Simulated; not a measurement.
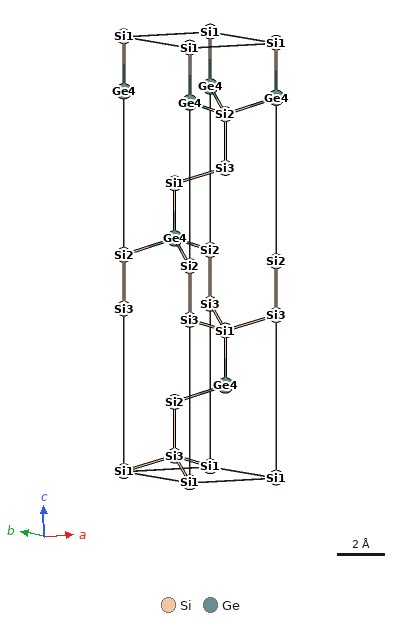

Fig. 1: The structure as given in the input (ball-and-stick view of the cell 3 times as large as that of the calculation, set on its symmetry axes, seen at an oblique angle; atoms are numbered from 1 in the order of the input). Near neighbours in the crystal (not all of them lie inside the picture): Si has 1 Ge at 2.40 Å and 3 Si at 2.37 Å; Si has 3 Ge at 2.39 Å and 1 Si at 2.35 Å; Si has 4 Si at 2.35 to 2.37 Å; Ge has 4 Si at 2.39 to 2.40 Å.

## GeSi3: single-point calculation

- system: GeSi3 (R3m, 4 atoms in the cell)
- method: DFT, r2SCAN, plane waves, PAW

The structure was built on a prototype by a generator. The geometry comes from this level: r2SCAN.

The input
```yaml
crystal:
  lattice:
    - [1.9426527489, 1.1215910875, 6.3409676215]
    - [-1.9426527489, 1.1215910875, 6.3409676215]
    - [0.0, -2.243182175, 6.3409676214]
  atoms:
    - { symbol: Si, position: [1.0013363433, 0.0013363433, 0.0013363433] }
    - { symbol: Si, position: [0.4987055952, 0.4987055952, 0.4987055952] }
    - { symbol: Si, position: [0.3750071689, 0.3750071689, 0.3750071689] }
    - { symbol: Ge, position: [0.8749508926, 0.8749508926, 0.8749508926] }
kpoints:
  mp_grid: { grid: [6, 6, 6] }
hamiltonian:
  xc: r2scan
scf:
  occupations: { method: fixed }
  n_extra_bands: 5
  mixing: { beta: -0.3 }
  max_iter: 50
output:
  forces: true
  stress: true
  eigenvalues: true
```

Machine: 4 threads of Arm Neoverse V1, 112 GiB of memory available, shared host.

Command:
```bash
dft run input.yaml --threads 4 --pin off --max-ram 3686MiB --backend cpu --events-out ev --progress --plain --runs-dir out
```

Output
```
Error: invalid value for `scf.mixing.beta`: must be finite and in (0, 1]; got -0.3
```

What the run reported

- outcome: refused by the program
- space group (tolerance 0.01 Å): R3m (160)

Diagnosis

Some settings of this run were drawn to be unusual or wrong. The program refused the input: “invalid value for `scf.mixing.beta`: must be finite and in (0, 1]; got -0.3”

Timing: the run behind this (4 atoms in its input) lasted 0.01 s of wall time on 4 threads of Arm Neoverse V1. The machine was shared, and the program was a development build.
